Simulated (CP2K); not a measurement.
# CH6ClNSi (SMILES C[SiH](N)Cl): AM1

Aim: the vertical ionisation energy of CH6ClNSi at AM1, from 2 runs. 

The calculation is run with CP2K 2026.2.

2 further runs of the same task are left out: 2 that didn't finish.

### 1 The structure to begin with

CH6ClNSi has 10 atoms, charge 0, and is taken as a singlet. SMILES: `C[SiH](N)Cl`. The shape is that of a PBE0-D4/def2-TZVP optimisation. This is one conformer, not always the lowest.

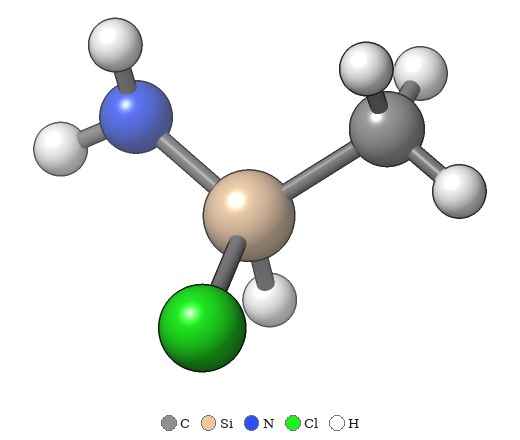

Viewed from a chosen angle; carbon grey, silicon light orange, nitrogen blue, chlorine green, hydrogen white.

### 2 The energy at AM1

Input file job.inp:

```
&GLOBAL
   PROJECT job
   RUN_TYPE ENERGY
   PRINT_LEVEL MEDIUM
&END GLOBAL

&FORCE_EVAL
   METHOD QS
   &DFT
      CHARGE 0
      MULTIPLICITY 1
      &QS
         METHOD AM1
         EPS_DEFAULT 1.0E-10
         &SE
            &COULOMB
               CUTOFF [angstrom] 50
               RC_RANGE [angstrom] 0
            &END COULOMB
            &EXCHANGE
               CUTOFF [angstrom] 50
               RC_RANGE [angstrom] 0
            &END EXCHANGE
         &END SE
      &END QS
      &POISSON
         PERIODIC NONE
         POISSON_SOLVER ANALYTIC
      &END POISSON
      &SCF
         SCF_GUESS ATOMIC
         EPS_SCF 1.0E-07
         MAX_SCF 30
         &OT ON
            MINIMIZER DIIS
            PRECONDITIONER FULL_SINGLE_INVERSE
         &END OT
         &OUTER_SCF
            EPS_SCF 1.0E-07
            MAX_SCF 5
         &END OUTER_SCF
      &END SCF
      &PRINT
         &MOMENTS
            PERIODIC F
            REFERENCE COM
            MAX_MOMENT 1
         &END MOMENTS
         &MO_CUBES
            NLUMO 1
            NHOMO -1
            WRITE_CUBE F
         &END MO_CUBES
         &HIRSHFELD OFF
         &END HIRSHFELD
      &END PRINT
   &END DFT
   &SUBSYS
      &CELL
         ABC [angstrom] 19.6 19.4 19.4
         PERIODIC NONE
      &END CELL
      &COORD
         C     -0.924300     0.960300    -0.429600
         Si    -0.055600    -0.637600    -0.073400
         N      1.200800    -0.379200     1.050800
         Cl     0.594900    -1.392500    -1.900800
         H     -1.720000     0.809500    -1.161600
         H     -1.359500     1.369700     0.485000
         H     -0.226900     1.694300    -0.841400
         H     -0.936500    -1.689500     0.482600
         H      1.847500     0.382600     0.917600
         H      1.662700    -1.168700     1.473800
      &END COORD
      &TOPOLOGY
         &CENTER_COORDINATES
         &END CENTER_COORDINATES
      &END TOPOLOGY
   &END SUBSYS
&END FORCE_EVAL
```

The run is started by

```bash
$ OMP_NUM_THREADS=1 cp2k.psmp -i job.inp -o job.out
```

The log of the run, shortened:

```text
CP2K| version string:                                       CP2K version 2026.2
[...]
 GLOBAL| Method name                                                        CP2K
[...]
 GLOBAL| Run type                                                         ENERGY
[...]
                             - Atoms:                                         10
[...]
                             - Spherical basis functions:                     22
[...]
 Number of electrons:                                                         26
[...]
     1 OT DIIS     0.80E-01    0.0     0.38508594       -27.6535268664 -2.77E+01
[...]
    18 OT DIIS     0.80E-01    0.0     0.00000007       -32.2708373457 -5.40E-13
  *** SCF run converged in    18 steps ***
  Core-core repulsion energy [eV]:                           1523.05884225444038
  Core Hamiltonian energy [eV]:                             -1419.92160633158778
  Two-electron integral energy [eV]:                        -1962.54275662091072
  Electronic energy [eV]:                                   -2401.19298464204303
  Total energy [eV]:                                         -878.13414238760265
  Atomic reference energy [eV]:                               874.62640502599470
  Heat of formation [kcal/mol]:                               -80.89035161802630
[...]
 SE_DIPOLE| Moment [Debye]         -0.34857841      -1.05661531      -1.90797954
 SE_DIPOLE| Derivative [a.u.]       0.00000000       0.00000000       0.00000000
 *** WARNING in qs_scf_post_se.F:140 :: Printing of MO cube files not ***
 *** implemented for Semi-Empirical method.                           ***
 ENERGY| Total FORCE_EVAL ( QS ) energy [hartree]            -32.270837345746585
[...]
```

Run time: 0.46 s. Hardware: 1 thread of Arm Neoverse V2, shared host.

### 3 The doublet cation at the same level

Input file job.inp:

```
&GLOBAL
  PROJECT job
  RUN_TYPE ENERGY
  PRINT_LEVEL MEDIUM
&END GLOBAL
&FORCE_EVAL
  METHOD Quickstep
  &DFT
    CHARGE 1
    MULTIPLICITY 2
    UKS T
    &QS
      METHOD AM1
      EPS_DEFAULT 1.0E-10
      &SE
        &COULOMB
          CUTOFF [angstrom] 50
          RC_RANGE [angstrom] 0
        &END COULOMB
        &EXCHANGE
          CUTOFF [angstrom] 50
          RC_RANGE [angstrom] 0
        &END EXCHANGE
      &END SE
    &END QS
    # no periodic images
    &POISSON
      PERIODIC NONE
      POISSON_SOLVER ANALYTIC
    &END POISSON
    # self-consistent field
    &SCF
      SCF_GUESS ATOMIC
      EPS_SCF 1.0E-07
      MAX_SCF 30
      &OT ON
        MINIMIZER DIIS
        PRECONDITIONER FULL_SINGLE_INVERSE
      &END OT
      &OUTER_SCF
        EPS_SCF 1.0E-07
        MAX_SCF 5
      &END OUTER_SCF
    &END SCF
    # extra output
    &PRINT
      &MOMENTS
        PERIODIC F
        REFERENCE COM
        MAX_MOMENT 1
      &END MOMENTS
      &MO_CUBES
        NLUMO 1
        NHOMO -1
        WRITE_CUBE F
      &END MO_CUBES
      &HIRSHFELD OFF
      &END HIRSHFELD
    &END PRINT
  &END DFT
  &SUBSYS
    # box in angstrom
    &CELL
      ABC [angstrom] 19.6 19.4 19.4
      PERIODIC NONE
    &END CELL
    &COORD
      C     -0.924300     0.960300    -0.429600
      Si    -0.055600    -0.637600    -0.073400
      N      1.200800    -0.379200     1.050800
      Cl     0.594900    -1.392500    -1.900800
      H     -1.720000     0.809500    -1.161600
      H     -1.359500     1.369700     0.485000
      H     -0.226900     1.694300    -0.841400
      H     -0.936500    -1.689500     0.482600
      H      1.847500     0.382600     0.917600
      H      1.662700    -1.168700     1.473800
    &END COORD
    &TOPOLOGY
      &CENTER_COORDINATES
      &END CENTER_COORDINATES
    &END TOPOLOGY
  &END SUBSYS
&END FORCE_EVAL
```

The run is started by

```bash
$ OMP_NUM_THREADS=1 cp2k.psmp job.inp > job.out
```

The log of the run, shortened:

```text
CP2K| version string:                                       CP2K version 2026.2
[...]
 GLOBAL| Method name                                                        CP2K
[...]
 GLOBAL| Run type                                                         ENERGY
[...]
                             - Atoms:                                         10
[...]
                             - Spherical basis functions:                     22
[...]
 Number of electrons:                                                         13
[...]
     1 OT DIIS     0.80E-01    0.0     0.20186996       -27.4399075955 -2.74E+01
[...]
    12 OT DIIS     0.80E-01    0.0     0.00000006       -31.9108724663 -3.25E-12
  *** SCF run converged in    12 steps ***
  Core-core repulsion energy [eV]:                           1523.05884225444038
  Core Hamiltonian energy [eV]:                             -1371.28791397550913
  Two-electron integral energy [eV]:                        -2040.21985631562916
  Electronic energy [eV]:                                   -2391.39784213332359
  Total energy [eV]:                                         -868.33899987888310
  Atomic reference energy [eV]:                               874.62640502599470
  Heat of formation [kcal/mol]:                               144.99101862110638
[...]
 SE_DIPOLE| Moment [Debye]         -3.16151424      -1.54343717      -6.71035517
 SE_DIPOLE| Derivative [a.u.]       0.00000000       0.00000000       0.00000000
 *** WARNING in qs_scf_post_se.F:140 :: Printing of MO cube files not ***
 *** implemented for Semi-Empirical method.                           ***
 ENERGY| Total FORCE_EVAL ( QS ) energy [hartree]            -31.910872466328684
[...]
```

Run time: 1 s. Hardware: 1 thread of Arm Neoverse V2, shared host.

### 4 Summary of results

At AM1:

| quantity | value |
| --- | --- |
| singlet CH6ClNSi: total energy | -32.27084 Eh |
| singlet CH6ClNSi: dipole moment | 2.21 D |
| singlet CH6ClNSi: heat of formation | -80.9 kcal/mol |
| doublet cation: total energy | -31.91087 Eh |
| doublet cation: heat of formation | 145.0 kcal/mol |
| vertical ionisation energy (to the doublet cation) | 9.795 eV |

What this shows: Removing an electron at fixed nuclei costs 9.80 eV (226 kcal/mol).
